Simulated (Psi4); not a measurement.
**AlHSF2: property calculation**

System: AlHSF2, SMILES [F][Al]([F])[SH].
Method: M06-L/cc-pVTZ, RKS (Psi4 1.11).

The geometry comes from this level: PBE0-D4/def2-TZVP.

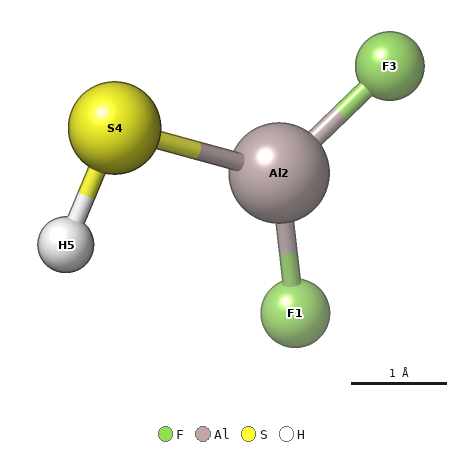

Fig. 1: The structure (ball-and-stick view, seen at an oblique angle; atoms are numbered from 1 in the order of the input). Sticks mark near contacts.

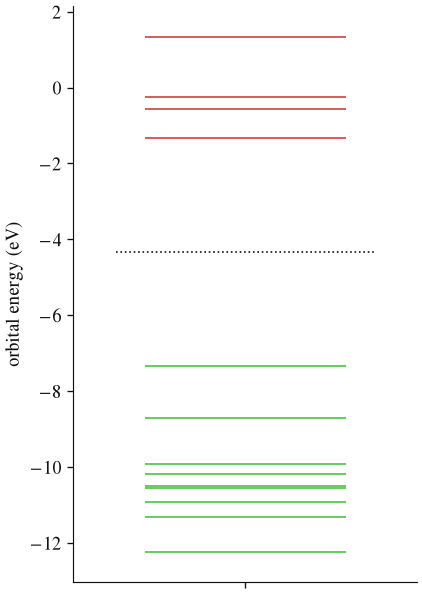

Fig. 2: Orbital energies near the frontier; the dotted line parts filled from empty levels, and levels within 0.02 eV of each other stand side by side. Highest filled −7.34 eV, lowest empty −1.32 eV, 6.02 eV apart.

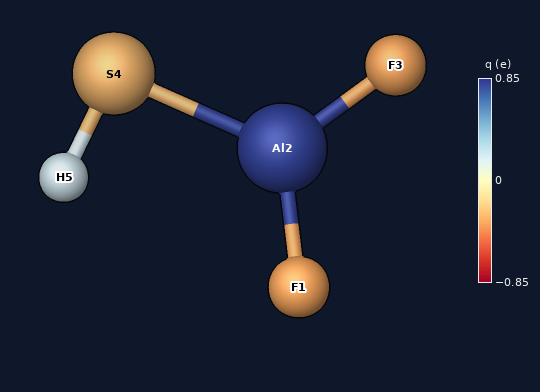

Fig. 3: Mulliken charges, as the colour of each atom (ball-and-stick view, seen on its broad side; atoms are numbered from 1 in the order of the input). By element: F −0.35, Al +0.81, S −0.29 and H +0.18 e.

The input that produced these results follows, with the program's output.

**The input (calc.in)**
```
memory 1600 MB

molecule {
  F      0.892200     0.387900     1.495500
  Al     0.340300    -0.464700     0.211000
  F      0.820600    -2.015600     0.014600
  S     -1.003400     0.425700    -1.216000
  H     -0.999700     1.593000    -0.546400
  symmetry c1
}

set basis cc-pVTZ
set puream true
set scf_type pk
set dft_radial_points 99
set dft_spherical_points 590

E, wfn = energy("m06-l", return_wfn=True)
oeprop(wfn, "DIPOLE", "QUADRUPOLE", "MULLIKEN_CHARGES", "LOWDIN_CHARGES")
```

Command:
```bash
psi4 -i calc.in -o calc.out -n 1
```

**Log**
```
Psi4 1.11 release

   => Loading Basis Set <=

    Name: CC-PVTZ
    Role: ORBITAL
    Keyword: BASIS

         ---------------------------------------------------------
                                   SCF
                              RKS Reference
                        1 Threads,   1525 MiB Core
         ---------------------------------------------------------

  ==> Geometry <==

    Molecular point group: c1
    Full point group: C1

    Geometry (in Angstrom), charge = 0, multiplicity = 1:

       Center              X                  Y                   Z               Mass
    ------------   -----------------  -----------------  -----------------  -----------------
         F            0.804060569319     0.676247825577     1.547012979869    18.998403162730
         AL           0.252160569319    -0.176352174423     0.262512979869    26.981538530000
         F            0.732460569319    -1.727252174423     0.066112979869    18.998403162730
         S           -1.091539430681     0.714047825577    -1.164487020131    31.972071174400
         H           -1.087839430681     1.881347825577    -0.494887020131     1.007825032230

  Running in c1 symmetry.

  Rotational constants: A =      0.21747  B =      0.10339  C =      0.07008 [cm^-1]
  Rotational constants: A =   6519.54740  B =   3099.58163  C =   2100.80044 [MHz]
  Nuclear repulsion =  199.896858416041425

  Charge       = 0
  Multiplicity = 1
  Electrons    = 48
  Nalpha       = 24
  Nbeta        = 24

  ==> Algorithm <==

  SCF Algorithm Type is PK.
  DIIS enabled.
  MOM disabled.
  Fractional occupation disabled.
  Guess Type is SAD.
  Energy threshold   = 1.00e-06
  Density threshold  = 1.00e-06
  Integral threshold = 1.00e-12

  ==> Primary Basis <==

  Basis Set: CC-PVTZ
    Blend: CC-PVTZ
    Number of shells: 50
    Number of basis functions: 142
    Number of Cartesian functions: 163
    Spherical Harmonics?: true
    Max angular momentum: 3

  ==> DFT Potential <==

   => LibXC <=

    Version 7.1.2

   => Composite Functional: M06-L <=

    M06-L Meta-GGA XC Functional

    Deriv               =              1
    GGA                 =           TRUE
    Meta                =           TRUE

    Exchange Hybrid     =          FALSE
    MP2 Hybrid          =          FALSE

   => Exchange Functionals <=

    1.0000   XC_MGGA_X_M06_L

   => Correlation Functionals <=

    1.0000   XC_MGGA_C_M06_L

   => LibXC Density Thresholds  <==

    XC_MGGA_C_M06_L:  1.00E-12
    XC_MGGA_X_M06_L:  1.00E-15

   => Molecular Quadrature <=

    Radial Scheme          =       TREUTLER
    Pruning Scheme         =           NONE
    Nuclear Scheme         =       TREUTLER

    Blocking Scheme        =         OCTREE
    BS radius alpha        =              1
    Pruning alpha          =              1
    Radial Points          =             99
    Spherical Points       =            590
    Total Points           =         279777
    Total Blocks           =           2088
    Max Points             =            256
    Max Functions          =            142
    Weights Tolerance      =       1.00E-15

  ==> Integral Setup <==

  Using in-core PK algorithm.
   Calculation information:
      Number of atoms:                   5
      Number of AO shells:              50
      Number of primitives:            180
      Number of atomic orbitals:       163
      Number of basis functions:       142

      Integral cutoff                 1.00e-12
      Number of threads:                 1

  Performing in-core PK
  Using 103093562 doubles for integral storage.
  We computed 726230 shell quartets total.
  Whereas there are 813450 unique shell quartets.

  ==> DiskJK: Disk-Based J/K Matrices <==

    J tasked:                  Yes
    K tasked:                   No
    wK tasked:                  No
    Memory [MiB]:             1029
    Schwarz Cutoff:          1E-12

  Cached 5.3% of DFT collocation blocks in 0.106 [GiB].

  Minimum eigenvalue in the overlap matrix is 3.1867996882E-03.
  Reciprocal condition number of the overlap matrix is 6.5221432493E-04.
    Using symmetric orthogonalization.

  ==> Pre-Iterations <==

  SCF Guess: Superposition of Atomic Densities via on-the-fly atomic UHF (no occupation information).

   -------------------------
    Irrep   Nso     Nmo
   -------------------------
     A        142     142
   -------------------------
    Total     142     142
   -------------------------

  ==> Iterations <==

                        Total Energy        Delta E     RMS |[F,P]|

   @RKS iter SAD:  -840.51042063238390   -8.40510e+02   0.00000e+00
   @RKS iter   1:  -840.96773150799140   -4.57311e-01   5.45788e-03 DIIS/ADIIS
   @RKS iter   2:  -840.63875257566826    3.28979e-01   9.12458e-03 DIIS/ADIIS
   @RKS iter   3:  -841.15300177171753   -5.14249e-01   1.15316e-03 DIIS/ADIIS
   @RKS iter   4:  -841.16396593685295   -1.09642e-02   2.20171e-04 DIIS/ADIIS
   @RKS iter   5:  -841.16441900069549   -4.53064e-04   9.33054e-05 DIIS
   @RKS iter   6:  -841.16450140886195   -8.24082e-05   3.66548e-05 DIIS
   @RKS iter   7:  -841.16451369423794   -1.22854e-05   1.11576e-05 DIIS
   @RKS iter   8:  -841.16451477630653   -1.08207e-06   4.65180e-06 DIIS
   @RKS iter   9:  -841.16451493676902   -1.60462e-07   1.22969e-06 DIIS
   @RKS iter  10:  -841.16451494420153   -7.43250e-09   5.18452e-07 DIIS
  Energy and wave function converged.

  ==> Post-Iterations <==

   Electrons on quadrature grid:
      Ntotal   =   47.9999968091 ; deviation = -3.191e-06

    Orbital Energies [Eh]
    ---------------------

    Doubly Occupied:

       1A    -88.556942     2A    -55.821573     3A    -24.484243
       4A    -24.482964     5A     -7.908949     6A     -5.819234
       7A     -5.815431     8A     -5.811638     9A     -4.154539
      10A     -2.664750    11A     -2.658551    12A     -2.658147
      13A     -1.147558    14A     -1.140331    15A     -0.709806
      16A     -0.449701    17A     -0.416257    18A     -0.401307
      19A     -0.387679    20A     -0.386317    21A     -0.374552
      22A     -0.364365    23A     -0.320054    24A     -0.269637

    Virtual:

      25A     -0.048630    26A     -0.020385    27A     -0.008675
      28A      0.049286    29A      0.080465    30A      0.137305
      31A      0.148643    32A      0.170554    33A      0.178046
      34A      0.195019    35A      0.208112    36A      0.234194
      37A      0.255201    38A      0.298868    39A      0.303852
      40A      0.342999    41A      0.369800    42A      0.397758
      43A      0.406341    44A      0.467769    45A      0.483290
      46A      0.507033    47A      0.604342    48A      0.657880
      49A      0.659093    50A      0.679833    51A      0.692798
      52A      0.705995    53A      0.768208    54A      0.804260
      55A      0.822733    56A      0.823460    57A      0.831948
      58A      0.857204    59A      0.887052    60A      0.902593
      61A      0.920238    62A      0.938360    63A      0.952426
      64A      0.978433    65A      1.054590    66A      1.099765
      67A      1.116716    68A      1.144039    69A      1.231487
      70A      1.527700    71A      1.559404    72A      1.567253
      73A      1.633200    74A      1.642592    75A      1.663060
      76A      1.715528    77A      1.716677    78A      1.837948
      79A      1.864328    80A      1.895137    81A      1.908117
      82A      1.929772    83A      2.019875    84A      2.025702
      85A      2.042056    86A      2.085263    87A      2.093239
      88A      2.117947    89A      2.255084    90A      2.273203
      91A      2.348964    92A      2.385478    93A      2.397421
      94A      2.425913    95A      2.452685    96A      2.558125
      97A      2.655989    98A      2.815682    99A      2.869660
     100A      2.923360   101A      3.205465   102A      3.426400
     103A      3.479252   104A      3.721963   105A      3.850176
     106A      3.987583   107A      4.138976   108A      4.202276
     109A      4.432355   110A      4.751643   111A      4.784522
     112A      4.867957   113A      4.883095   114A      5.056724
     115A      5.090899   116A      5.597477   117A      7.009253
     118A      7.010332   119A      7.011778   120A      7.023018
     121A      7.024867   122A      7.025542   123A      7.026213
     124A      7.032088   125A      7.033236   126A      7.033503
     127A      7.044739   128A      7.045532   129A      7.056134
     130A      7.073986   131A      8.413922   132A      8.454712
     133A      8.486148   134A      8.503579   135A      8.670377
     136A      8.671112   137A      8.710059   138A      8.751086
     139A      8.767671   140A      8.962882   141A     11.305023
     142A     11.347797

    Final Occupation by Irrep:
              A
    DOCC [    24 ]
    NA   [    24 ]
    NB   [    24 ]

  @RKS Final Energy:  -841.16451494420153

   => Energetics <=

    Nuclear Repulsion Energy =            199.8968584160414252
    One-Electron Energy =               -1565.9754963720531578
    Two-Electron Energy =                 590.7263087707383420
    DFT Exchange-Correlation Energy =     -65.8121857589280950
    Empirical Dispersion Energy =           0.0000000000000000
    VV10 Nonlocal Energy =                  0.0000000000000000
    Total Energy =                       -841.1645149442015281

Computation Completed

Properties will be evaluated at   0.000000,   0.000000,   0.000000 [a0]

Properties computed using the SCF density matrix

 Multipole Moments:

 ------------------------------------------------------------------------------------
     Multipole            Electronic (a.u.)      Nuclear  (a.u.)        Total (a.u.)
 ------------------------------------------------------------------------------------

 L = 1.  Multiply by 2.5417464519 to convert [e a0] to [Debye]
 Dipole X            :          2.4852421           -2.7319632           -0.2467211
 Dipole Y            :         -2.5008509            2.9375710            0.4367201
 Dipole Z            :          2.1533974           -2.2598799           -0.1064826
 Magnitude           :                                                    0.5127712

 ------------------------------------------------------------------------------------

	total time  =         28 seconds =       0.47 minutes

Properties will be evaluated at   0.000000,   0.000000,   0.000000 [a0]
OEProp: No title given, name of density matrix used for the following properties is 'SCF density'

 Multipole Moments:

 ------------------------------------------------------------------------------------
     Multipole            Electronic (a.u.)      Nuclear  (a.u.)        Total (a.u.)
 ------------------------------------------------------------------------------------

 L = 1.  Multiply by 2.5417464519 to convert [e a0] to [Debye]
 Dipole X            :          2.4852421           -2.7319632           -0.2467211
 Dipole Y            :         -2.5008509            2.9375710            0.4367201
 Dipole Z            :          2.1533974           -2.2598799           -0.1064826
 Magnitude           :                                                    0.5127712

 L = 2.  Multiply by 1.3450342976 to convert [e a0^2] to [Debye ang]
 Quadrupole XX       :       -138.9400762          113.2757449          -25.6643313
 Quadrupole XY       :         77.4284538          -77.0917297            0.3367241
 Quadrupole XZ       :       -121.4813247          119.1560404           -2.3252843
 Quadrupole YY       :       -180.4002078          153.7986212          -26.6015866
 Quadrupole YZ       :         21.9663934          -23.0303098           -1.0639164
 Quadrupole ZZ       :       -186.4924184          158.6118587          -27.8805596
 Traceless XX        :         29.6708246          -28.6196634            1.0511612
 Traceless YY        :        -11.7893070           11.9032129            0.1139059
 Traceless ZZ        :        -17.8815176           16.7164504           -1.1650672

 ------------------------------------------------------------------------------------
  Mulliken Charges: (a.u.)
   Center  Symbol    Alpha    Beta     Spin     Total
       1     F     4.67433  4.67433  0.00000 -0.34865
       2    AL     6.09606  6.09606  0.00000  0.80788
       3     F     4.67308  4.67308  0.00000 -0.34617
       4     S     8.14438  8.14438  0.00000 -0.28877
       5     H     0.41215  0.41215  0.00000  0.17570

   Total alpha = 24.00000, Total beta = 24.00000, Total charge =  0.00000

  Lowdin Charges: (a.u.)
   Center  Symbol    Alpha    Beta     Spin     Total
       1     F     4.45316  4.45316  0.00000  0.09369
       2    AL     6.74543  6.74543  0.00000 -0.49086
       3     F     4.45190  4.45190  0.00000  0.09620
       4     S     7.79993  7.79993  0.00000  0.40013
       5     H     0.54958  0.54958  0.00000 -0.09916

  Total alpha = 24.00000, Total beta = 24.00000, Total charge =  0.00000

    Psi4 run time: 0:00:27.50
```

**Results in brief**

```json
{"quantity": "outcome", "value": "converged"}
{"quantity": "total energy", "value": "−841.164515 hartree"}
{"quantity": "basis functions", "value": "142"}
{"quantity": "HOMO", "value": "−7.34 eV"}
{"quantity": "LUMO", "value": "−1.32 eV"}
{"quantity": "dipole moment", "value": "1.30 D"}
{"quantity": "hardware", "value": "1 thread of AMD EPYC (Zen 5), 16 GiB of memory available, shared host"}
{"quantity": "wall time", "value": "28 s"}
{"quantity": "peak memory", "value": "1.3 GiB"}
```
